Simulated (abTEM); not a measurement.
# How MnO₂ diffracts electrons along [001]

MnO₂ in the tetragonal space group P4₂/mnm, a = 4.469 Å and c = 2.896 Å. A parallel beam of 300 keV electrons enters along [001]; the intensities behind ever thicker crystals come from a multislice simulation (abTEM), averaged over 3 snapshots of vibrating atoms. Each diffracted beam stands for itself alone; its equivalents by symmetry are as strong.

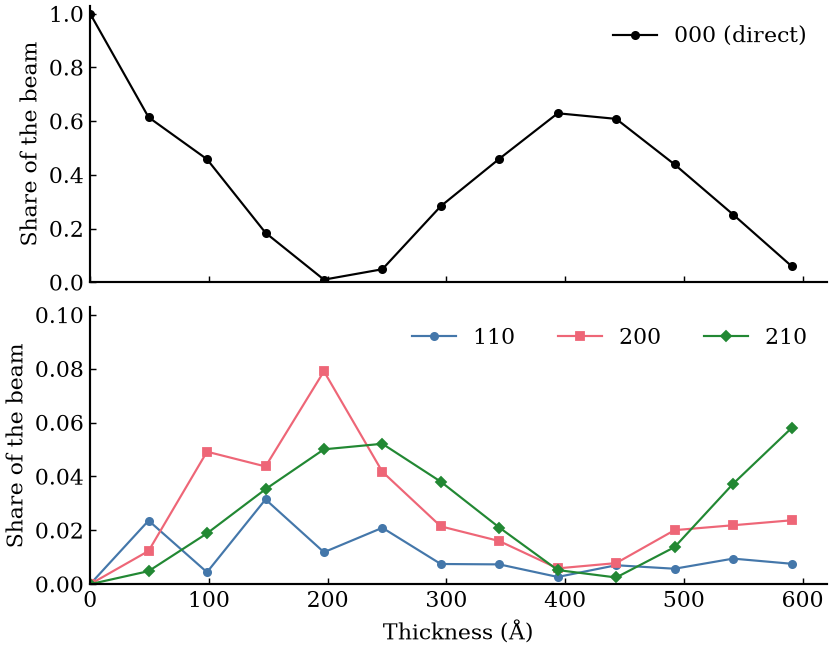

The direct beam falls to 1 % near 197 Å and is back at 63 % near 394 Å. Electrons scatter so strongly that those in the diffracted beams are scattered back again; in thick crystals intensity swings to and fro between the beams. The strongest diffracted beam, 200, reaches 7.9 % at 197 Å. The points lie 49 Å apart, so quicker swings would not show.

Cost of the run (abTEM, diffraction pattern, MnO2): 33 s of wall time on 1 thread of Arm Neoverse V1, shared host.
